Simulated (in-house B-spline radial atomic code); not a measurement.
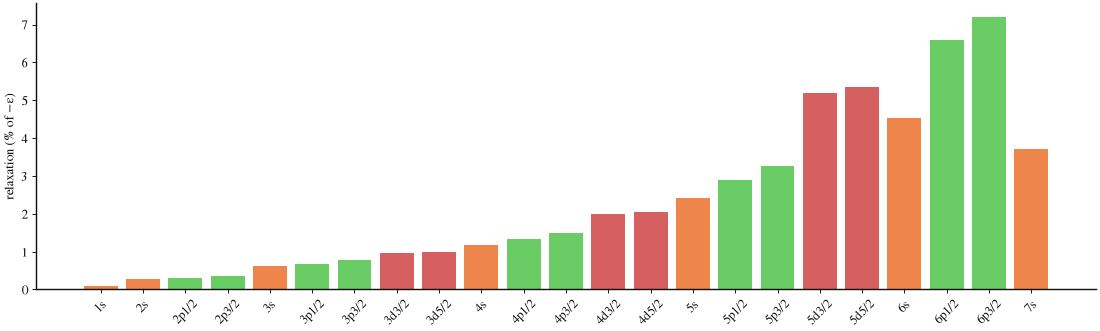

Atomic berkelium (Bk) in the configuration [Rn] 5f9 7s2 (open shells shared over both j by 2j + 1). Method: Dirac-Hartree-Fock, average of configuration, Fermi nucleus, basis-set limit; computed with an in-house B-spline radial code. One electron is taken from each of the shells shown in turn, and the ion is relaxed; bars are coloured by l. The plot shows the relaxation energy, Koopmans' value −ε less the difference of self-consistent energies, as a share of −ε.

Q: Read the relaxation energies.

A: Among the shells shown the largest bar is that of 6p3/2. 1s: −ε = 132.6 keV, relaxed 132.4 keV, relaxation 112.8 eV (0.085 %); 2s: −ε = 25.47 keV, relaxed 25.40 keV, relaxation 68.9 eV (0.27 %); 2p1/2: −ε = 24.58 keV, relaxed 24.50 keV, relaxation 75.1 eV (0.31 %); 2p3/2: −ε = 19.58 keV, relaxed 19.51 keV, relaxation 67.9 eV (0.35 %); 3s: −ε = 6626 eV, relaxed 6585 eV, relaxation 40.9 eV (0.62 %); 3p1/2: −ε = 6221 eV, relaxed 6178 eV, relaxation 42.6 eV (0.69 %); 3p3/2: −ε = 5042 eV, relaxed 5003 eV, relaxation 38.6 eV (0.77 %); 3d3/2: −ε = 4412 eV, relaxed 4369 eV, relaxation 42.6 eV (0.96 %).

Cost: 24 timed runs behind this needed 2 to 3.4 s of wall time each (median 2.2 s), on one thread (processor not recorded).
